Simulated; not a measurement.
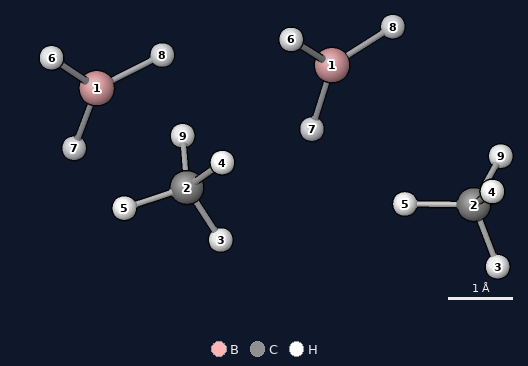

Two geometries of CH7B, drawn at one scale. One is the start of a relaxation, the other its converged end. The picture is a ball-and-stick view, seen from a free direction.

Level of theory: RKS revPBE/def2-TZVP. Set-up: no spin polarisation; force threshold 0.03 eV/Å; at most 50 steps.

Q: Which one is relaxed?

A: The right one is the relaxed one. The run was meant to prepare an end point of a later path (reaction) calculation, from a guessed geometry; whether the relaxed structure still is that end point isn't judged here. After 14 geometry steps the energy has fallen by 1.47 kcal/mol. Largest force component: 0.26 eV/Å at the start, 0.011 eV/Å at the end. The largest move after the best rigid fit is that of H9, 1.01 Å. Largest moves by element: H 1.01 Å, B 0.72 Å, C 0.56 Å. Some distances before and after: C2–H9 1.113 → 1.098 Å, B1–H8 1.194 → 1.201 Å. Bond angles that change, for instance: H4–C2–H9 106.7° → 109.4°.

Timing: the revPBE/def2-TZVP relaxation behind this (9 atoms in its input) took 14 s of wall time on 2 threads of Arm Neoverse V2, with a peak memory of 0.13 GiB. The host was shared, so the time is rough. The program was a development build.
